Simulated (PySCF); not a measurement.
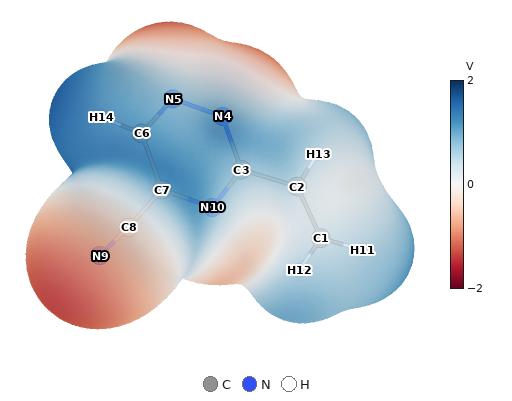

The picture shows: C6H4N4 (SMILES C=Cc1nncc(C#N)n1). The molecular electrostatic potential painted on the density surface at 0.002 e/bohr³, seen at a tilt; red is negative and blue positive.

Geometry: GFN2-xTB.

Level of theory: PySCF, CAM-B3LYP/def2-SVPD, SCF density, gas phase.

```yaml
atoms:
  - { symbol: C, position_ang: [-1.6984, 1.7755, 1.1880] }
  - { symbol: C, position_ang: [-1.1177, 0.6491, 1.5853] }
  - { symbol: C, position_ang: [-0.2328, -0.1237, 0.7306] }
  - { symbol: N, position_ang: [0.2870, -1.2371, 1.2497] }
  - { symbol: N, position_ang: [1.0819, -1.9703, 0.5367] }
  - { symbol: C, position_ang: [1.3763, -1.6157, -0.6985] }
  - { symbol: C, position_ang: [0.8260, -0.4372, -1.2388] }
  - { symbol: C, position_ang: [1.1380, -0.0431, -2.5695] }
  - { symbol: N, position_ang: [1.4276, 0.2211, -3.6451] }
  - { symbol: N, position_ang: [0.0141, 0.3106, -0.5113] }
  - { symbol: H, position_ang: [-2.3511, 2.3346, 1.8355] }
  - { symbol: H, position_ang: [-1.5303, 2.1634, 0.1971] }
  - { symbol: H, position_ang: [-1.2637, 0.2315, 2.5704] }
  - { symbol: H, position_ang: [2.0423, -2.2590, -1.2522] }
```

Q: Where is the surface potential most negative and most positive?

A: The most negative region (about −1.4 V) lies over N9, the most positive (about +1.6 V) over H14. N9 is a likely acceptor of a hydrogen bond.

Q: What dipole moment does the calculation give?

A: Its dipole moment is 1.85 D.

Time and hardware: the TDDFT CAM-B3LYP/def2-SVPD run behind this (14 atoms in its input) took 81 s of wall time on one thread of Arm Neoverse V1, with a peak memory of 1.1 GiB. The host was shared with other jobs, which can slow a run.
